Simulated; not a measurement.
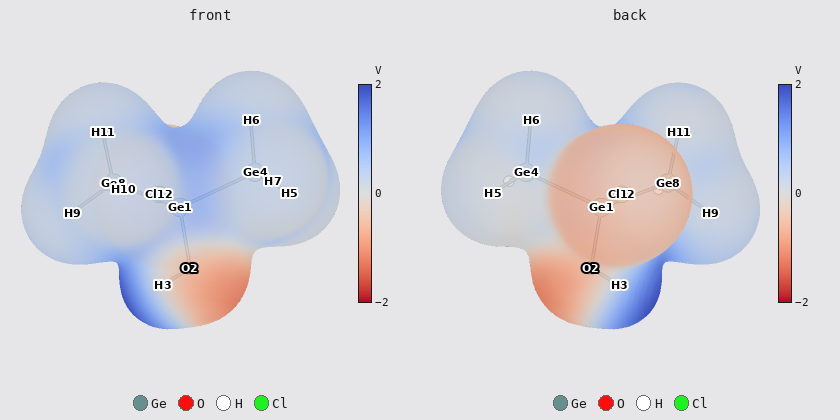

Figure 1: ClGe$_{3}$H$_{7}$O. The molecular electrostatic potential painted on the density surface at 0.001 e/bohr³, seen from the front and from behind; the colour scale runs from red (negative) to blue (positive).

The calculation used an electronic-structure code, RKS PBE/def2-SVP.

```xyz
12

Ge    0.0456    0.0650   -0.1830
O    -0.0887   -0.3592    1.5676
H    -1.0248   -0.4270    1.8373
Ge    2.4412   -0.0505   -0.6596
H     2.9615   -1.4597   -0.2875
H     2.6567    0.2062   -2.1726
H     3.1997    1.0289    0.1554
Ge   -1.2710    2.0704   -0.7156
H    -2.7349    1.8463   -0.2497
H    -0.6922    3.3121    0.0155
H    -1.2546    2.3217   -2.2455
Cl   -0.9304   -1.5460   -1.3523
```

Where is the surface potential most negative and most positive?

The most negative region (about −1.1 V, or −25 kcal/mol for a unit charge) lies over O2, the most positive (about +1.9 V, or +44 kcal/mol for a unit charge) over H3. O2 is a likely acceptor of a hydrogen bond.

The PBE/def2-SVP relaxation behind this (12 atoms in its input) took 40 s (wall time) on 4 threads of Arm Neoverse V2, with a peak memory of 0.28 GiB. The host was shared, so the time is rough. The program was a development build.
